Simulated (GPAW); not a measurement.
## Run report: BNH6, excited-state calculation

The run: excited-state calculation of BNH6, SMILES [BH3-][NH3+]. Method and program: RT-TDDFT (RPBE)/dzp, scalar-relativistic datasets (GPAW 26.7.0).

The geometry comes from this level: PBE0-D4/def2-TZVP. Figures and captions count atoms from 1; the log counts them from 0 in places.

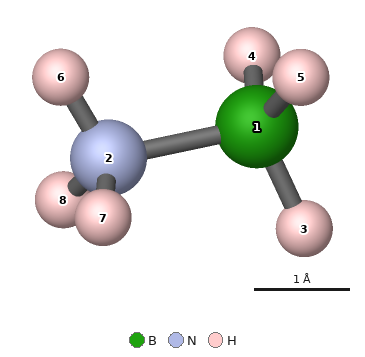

*The structure as given in the input (ball-and-stick view, seen at a tilt; atoms are numbered from 1 in the order of the input).*

### Input (calc.py)
```python
import numpy as np
from ase import Atoms
from ase.units import Bohr
from gpaw import GPAW
from gpaw.lcaotddft import LCAOTDDFT
from gpaw.lcaotddft.dipolemomentwriter import DipoleMomentWriter
from gpaw.tddft.spectrum import photoabsorption_spectrum

# Set up the molecule
positions_bohr = np.array(
              [[ -0.361505,   0.473943,  -1.465294],
               [  0.390228,  -0.482069,   1.382713],
               [ -0.147777,  -1.376477,  -2.798684],
               [ -2.518249,   1.227755,  -1.298620],
               [  1.142150,   2.128965,  -1.962292],
               [  0.266073,   0.958091,   2.643160],
               [  2.185657,  -1.155190,   1.427310],
               [ -0.782347,  -1.883112,   1.966260]])
system = Atoms(["B", "N", "H", "H", "H", "H", "H", "H"], positions=positions_bohr * Bohr)
system.set_cell([12.0, 12.0, 12.0])
system.center()

# DFT calculator
dft = GPAW(mode="lcao",
           basis="dzp",
           h=0.3,
           xc="RPBE",
           convergence={"density": 1e-08},
           maxiter=200,
           symmetry="off",
           legacy_gpaw=True,
           txt="-")
system.calc = dft
system.get_potential_energy()
dft.write("gs.gpw", mode="all")

# Real-time TDDFT
td = LCAOTDDFT("gs.gpw", txt="td.txt")
DipoleMomentWriter(td, "dm.dat")
td.absorption_kick([0.0, 0.0, 1e-05])
td.propagate(20, 500)
photoabsorption_spectrum("dm.dat", "spec.dat", width=0.25, e_max=15, delta_e=0.1)
spec = np.loadtxt("spec.dat")
w, strength = spec[:, 0], spec[:, 3]
for i in range(1, len(w) - 1):
    if strength[i] > max(strength[i - 1], strength[i + 1], 0.02 * strength.max()):
        print(f'peak at {w[i]:6.2f} eV, S = {strength[i]:.4f} / eV')
```

Machine: 1 thread of Intel Xeon (Granite Rapids), 12 GiB of memory available, shared host.

Launched with:
```bash
python calc.py > calc.log
```

### The program's output
```
___ ___ ___ _ _ _
 |   |   |_  | | | |
 | | | | | . | | | |
 |__ |  _|___|_____|  26.7.0
 |___|_|

units:  Angstrom and eV
cores:  1
OpenMP: False

Versions:
  Python: 3.12.14
  ASE:    3.29.0
  Numpy:  2.5.5
  Scipy:  1.18.1
  Libxc:  7.0.0

        _gpaw.cpython-312-x86_64-linux-gnu.so

Input parameters:
  basis: dzp
  convergence: {density: 1e-08}
  h: 0.3
  maxiter: 200
  mode: lcao
  symmetry: off
  xc: RPBE

System changes: positions, numbers, cell, pbc, initial_charges, initial_magmoms

Initialize ...

species:
  B:
    name:    Boron
    Z:       5.0
    valence: 3
    core:    2
    charge:  0.0  # [|e|]
    file:    B.RPBE.gz
    compensation charges:
      type: gauss
      rc: 0.20  # [Å]
      lmax: 2
    cutoffs:
      filter: 1.14  # [Å]
      core: 1.38  # [Å]
    projectors
    | kind |    occ | energy [eV] | rcut [Å] |
    |------|--------|-------------|----------|
    |   2s |  2.000 |      -9.489 |    0.635 |
    |   2p |  1.000 |      -3.587 |    0.635 |
    |    s |        |      17.723 |    0.635 |
    |    p |        |      23.625 |    0.635 |
    |    d |        |       0.000 |    0.635 |

    LCAO basis set for B:
      Name: dzp
      File: B.dzp.basis.gz
      Number of radial functions: 5
      Number of spherical harmonics: 13
        l=0, rc=6.6719 Bohr: 2s-sz confined orbital
        l=1, rc=8.2188 Bohr: 2p-sz confined orbital
        l=0, rc=3.7500 Bohr: 2s-dz split-valence wave
        l=1, rc=4.6094 Bohr: 2p-dz split-valence wave
        l=2, rc=8.2188 Bohr: d-type Gaussian polarization
      Number of RI-basis functions 0

  N:
    name:    Nitrogen
    Z:       7.0
    valence: 5
    core:    2
    charge:  0.0  # [|e|]
    file:    N.RPBE.gz
    compensation charges:
      type: gauss
      rc: 0.18  # [Å]
      lmax: 2
    cutoffs:
      filter: 1.11  # [Å]
      core: 0.96  # [Å]
    projectors
    | kind |    occ | energy [eV] | rcut [Å] |
    |------|--------|-------------|----------|
    |   2s |  2.000 |     -18.658 |    0.603 |
    |   2p |  3.000 |      -7.050 |    0.529 |
    |    s |        |       8.553 |    0.603 |
    |    p |        |      20.161 |    0.529 |
    |    d |        |       0.000 |    0.577 |

    LCAO basis set for N:
      Name: dzp
      File: N.dzp.basis.gz
      Number of radial functions: 5
      Number of spherical harmonics: 13
        l=0, rc=4.8594 Bohr: 2s-sz confined orbital
        l=1, rc=6.0625 Bohr: 2p-sz confined orbital
        l=0, rc=2.6094 Bohr: 2s-dz split-valence wave
        l=1, rc=3.2656 Bohr: 2p-dz split-valence wave
        l=2, rc=6.0625 Bohr: d-type Gaussian polarization
      Number of RI-basis functions 0

  H:
    name:    Hydrogen
    Z:       1.0
    valence: 1
    core:    0
    charge:  0.0  # [|e|]
    file:    H.RPBE.gz
    compensation charges:
      type: gauss
      rc: 0.15  # [Å]
      lmax: 2
    cutoffs:
      filter: 0.85  # [Å]
      core: 0.53  # [Å]
    projectors
    | kind |    occ | energy [eV] | rcut [Å] |
    |------|--------|-------------|----------|
    |   1s |  1.000 |      -6.572 |    0.476 |
    |    s |        |      20.639 |    0.476 |
    |    p |        |       0.000 |    0.476 |

    LCAO basis set for H:
      Name: dzp
      File: H.dzp.basis.gz
      Number of radial functions: 3
      Number of spherical harmonics: 5
        l=0, rc=6.4219 Bohr: 1s-sz confined orbital
        l=0, rc=3.6094 Bohr: 1s-dz split-valence wave
        l=1, rc=6.4219 Bohr: p-type Gaussian polarization
      Number of RI-basis functions 0

Reference energy: -2230.643890  # eV

Spin-paired calculation

Convergence criteria:
 Maximum [total energy] change in last 3 cyles: 0.0005 eV / valence electron
 Maximum integral of absolute [dens]ity change: 1e-08 electrons / valence electron
 Maximum integral of absolute [eigenst]ate change: 4e-08 eV^2 / valence electron
 Maximum number of scf [iter]ations: 200
 (Square brackets indicate name in SCF output, whereas a 'c' in
 the SCF output indicates the quantity has converged.)

Symmetries present (total): 1

  ( 1  0  0)
  ( 0  1  0)
  ( 0  0  1)

1 k-point (Gamma)
1 k-point in the irreducible part of the Brillouin zone
       k-points in crystal coordinates                weights
   0:     0.00000000    0.00000000    0.00000000          1/1

Wave functions: LCAO
  Diagonalizer: Serial LAPACK
  Atomic Correction: dense with blas
  Data-type: float

Occupation numbers: # Zero width

Eigensolver
   LCAO using direct dense diagonalizer

Densities:
  Coarse grid: 40*40*40 grid
  Fine grid: 80*80*80 grid
  Total Charge: 0.000000

Density mixing:
  Method: separate
  Backend: msr1
  Linear mixing parameter: 0.05
  old densities: 10
  Width of damping distribution: 1.1
  Damping of long wavelength oscillations: 1  # (no daming)

Hamiltonian:
  XC and Coulomb potentials evaluated on a 80*80*80 grid
  Using the RPBE Exchange-Correlation functional
  Interpolation: tri-quintic (5. degree polynomial)
  Poisson solver: FastPoissonSolver using
    Stencil: 6*3+1=19 point O(h^6) finite-difference Laplacian
    FFT axes: []
    FST axes: [np.int64(0), np.int64(1), np.int64(2)]

XC parameters: RPBE with 2 nearest neighbor stencil

Memory estimate:
  Process memory now: 164.77 MiB
  Calculator: 32.52 MiB
    Density: 22.01 MiB
      Arrays: 12.19 MiB
      Localized functions: 0.77 MiB
      Mixer: 9.05 MiB
    Hamiltonian: 8.04 MiB
      Arrays: 7.98 MiB
      XC: 0.00 MiB
      Poisson: 0.00 MiB
      vbar: 0.06 MiB
    Wavefunctions: 2.47 MiB
      C [qnM]: 0.01 MiB
      S, T [2 x qmm]: 0.05 MiB
      P [aqMi]: 0.00 MiB
      BasisFunctions: 2.41 MiB
      Eigensolver: 0.00 MiB

Total number of cores used: 1

Number of atoms: 8
Number of atomic orbitals: 56
Number of bands in calculation: 13
Number of valence electrons: 14
Bands to converge: occupied

... initialized

Initializing position-dependent things.

Density initialized from atomic densities
        .----------------------------.
       /|                            |
      / |                            |
     /  |                            |
    /   |                            |
   /    |                            |
  /     |                            |
 *      |                            |
 |      |                            |
 |      |           H                |
 |      |         H N H              |
 |      |       H                    |
 |      |          B H               |
 |      |          H                 |
 |      |                            |
 |      .----------------------------.
 |     /                            /
 |    /                            /
 |   /                            /
 |  /                            /
 | /                            /
 |/                            /
 *----------------------------*

Atomic positions and initial magnetic moments

Positions:
   0 B      5.896700    6.185750    5.265750    ( 0.0000,  0.0000,  0.0000)
   1 N      6.294500    5.679850    6.772850    ( 0.0000,  0.0000,  0.0000)
   2 H      6.009800    5.206550    4.560150    ( 0.0000,  0.0000,  0.0000)
   3 H      4.755400    6.584650    5.353950    ( 0.0000,  0.0000,  0.0000)
   4 H      6.692400    7.061550    5.002750    ( 0.0000,  0.0000,  0.0000)
   5 H      6.228800    6.441950    7.439850    ( 0.0000,  0.0000,  0.0000)
   6 H      7.244600    5.323650    6.796450    ( 0.0000,  0.0000,  0.0000)
   7 H      5.674000    4.938450    7.081650    ( 0.0000,  0.0000,  0.0000)

Unit cell:
           periodic     x           y           z      points  spacing
  1. axis:    no    12.000000    0.000000    0.000000    40     0.3000
  2. axis:    no     0.000000   12.000000    0.000000    40     0.3000
  3. axis:    no     0.000000    0.000000   12.000000    40     0.3000

  Lengths:  12.000000  12.000000  12.000000
  Angles:   90.000000  90.000000  90.000000

Effective grid spacing dv^(1/3) = 0.3000

iter:   1 00:00:01   -34.269859        c
iter:   2 00:00:01   -33.816163        c -0.63
iter:   3 00:00:01   -31.377574        c -0.66
iter:   4 00:00:01   -31.352564        c -1.34
iter:   5 00:00:01   -31.350690        c -1.76
iter:   6 00:00:02   -31.350257c       c -2.32
iter:   7 00:00:02   -31.350221c       c -3.11
iter:   8 00:00:02   -31.350218c       c -3.49
iter:   9 00:00:02   -31.350218c       c -4.10
iter:  10 00:00:02   -31.350218c       c -4.63
iter:  11 00:00:02   -31.350218c       c -5.56
iter:  12 00:00:02   -31.350218c       c -5.88
iter:  13 00:00:03   -31.350218c       c -6.57
iter:  14 00:00:03   -31.350218c       c -6.91
iter:  15 00:00:03   -31.350218c       c -7.73
iter:  16 00:00:03   -31.350218c       c -8.18c

Converged after 16 iterations.

Dipole moment: (0.274847, -0.349016, 1.047068) |e|*Ang

Energy contributions relative to reference atoms: (reference = -2230.643890)

Kinetic:        +28.516921
Potential:      -29.716070
External:        +0.000000
XC:             -31.149393
Entropy (-ST):   +0.000000
Local:           +0.998324
SIC:             +0.000000
--------------------------
Free energy:    -31.350218
Extrapolated:   -31.350218

 Band  Eigenvalues  Occupancy
    0    -23.89263    2.00000
    1    -13.64235    2.00000
    2    -13.61313    2.00000
    3    -12.51185    2.00000
    4     -8.46764    2.00000
    5     -6.29935    2.00000
    6     -6.29696    2.00000
    7      0.21155    0.00000
    8      2.33263    0.00000
    9      2.34942    0.00000
   10      4.05757    0.00000
   11      4.57462    0.00000
   12      5.30551    0.00000

Fermi level: -3.04270

Gap: 6.509 eV
Transition (v -> c):
  (s=0, k=0, n=6, [0.00, 0.00, 0.00]) -> (s=0, k=0, n=7, [0.00, 0.00, 0.00])
No difference between direct/indirect transitions
Writing to gs.gpw (mode='all')

Calculating photoabsorption spectrum from file "dm.dat"
Sinc contamination 0.0007369116488586677
Sinc contamination 0.00073691
Calculated photoabsorption spectrum saved to file "spec.dat"
peak at   8.90 eV, S = 0.5286 / eV
peak at  11.10 eV, S = 0.0946 / eV
peak at  12.40 eV, S = 0.6361 / eV
peak at  13.40 eV, S = 2.0428 / eV
```

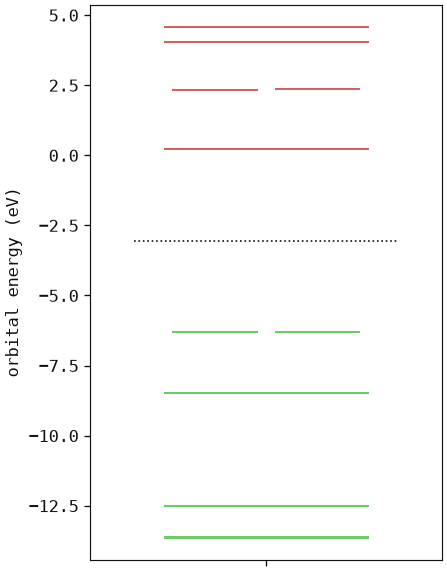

*Orbital energies near the frontier; the dotted line parts filled from empty levels, and levels within 0.02 eV of each other stand side by side.*

Highest filled −6.30 eV, lowest empty 0.21 eV, 6.51 eV apart.

### Key numbers

| quantity | value |
| --- | --- |
| outcome | converged |
| energy relative to the program's reference atoms | −31.3502 eV |
| basis functions | 56 |
| HOMO | −6.30 eV |
| LUMO | 0.21 eV |
| dipole moment | 5.46 D |
| wall time | 2.5 min |
| peak memory | 0.24 GiB |

### Notes

On so coarse a grid the energy depends on the position of the molecule, which gives spurious forces.
